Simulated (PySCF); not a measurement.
System: C₇H₁₄BNO (SMILES CB(C)N1CC(C(C)=O)C1).

Input file:

```
{"job": {"kind": "nmr", "xc": "PBE0", "basis": "pcSseg-1"}, "charge": 0, "multiplicity": 1}
C      2.925764    -1.214683     0.358282
B      1.996345     0.011603    -0.036246
C      2.614008     1.368034    -0.595198
N      0.628460    -0.075060     0.123234
C     -0.275043    -1.106366     0.619200
C     -1.464756    -0.152990     0.441640
C     -2.539945    -0.593808    -0.526221
C     -3.667744     0.395781    -0.673567
O     -2.489962    -1.631789    -1.133079
C     -0.454544     0.857316    -0.145753
H      3.760166    -0.898434     0.981420
H      2.397716    -2.004290     0.886967
H      3.363612    -1.660355    -0.533558
H      3.591093     1.223833    -1.048570
H      1.973969     1.846196    -1.334112
H      2.745316     2.084876     0.214859
H     -0.331972    -1.985375    -0.028839
H     -0.070955    -1.420795     1.644932
H     -1.920707     0.185691     1.371938
H     -4.215952     0.457166     0.264446
H     -3.270991     1.383480    -0.896264
H     -4.344198     0.080172    -1.462948
H     -0.371624     1.804344     0.394179
H     -0.589793     1.065217    -1.212255
```

Run with:

```sh
OMP_NUM_THREADS=1 python probes_run.py task.json out
```

Geometry: GFN2-xTB.

These are results of PySCF, PBE0/pcSseg-1, SCF density, gas phase, non-relativistic, not measurements.

### What can the converged electron density and electron localisation function tell about the bonding?

B–N (1.38 Å): ρ at the midpoint is about 2 e/Å³; the ELF peaks at about 0.95 between the atoms (a polar covalent bond).
C–N (1.45 Å): the density is about 1.9 e/Å³ at the midpoint; the ELF peaks at about 0.95 between the atoms; a covalent bond.
C–C (1.53 Å): ρ is about 1.6 e/Å³ halfway; the ELF peaks at about 0.95 between the atoms, as expected for a covalent bond.
C–B (1.59 Å): ρ at the midpoint is about 1.4 e/Å³; the ELF peaks at about 1 between the atoms (a shared electron pair).

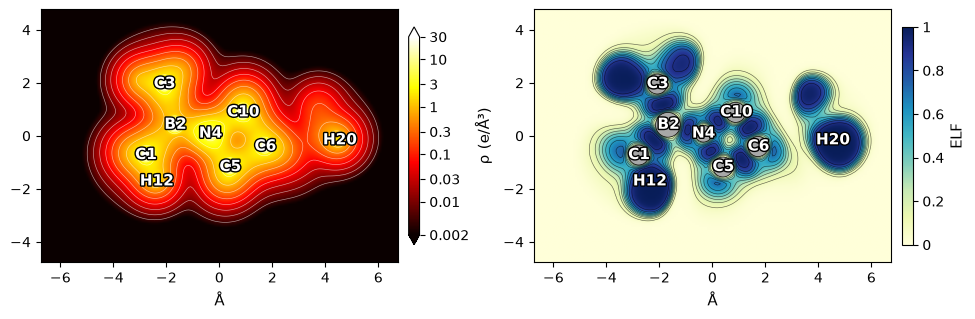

Computed electron density and electron localisation function on the plane of atoms C1, B2 and N4, in this order. Grey discs cover the atomic cores in the ELF map. 

The PBE0/pcSseg-1 NMR shielding run behind this (24 atoms in its input) took 66 s on one thread of Arm Neoverse V2, with a peak memory of 1.1 GiB. The host was shared with other jobs, which can slow a run.
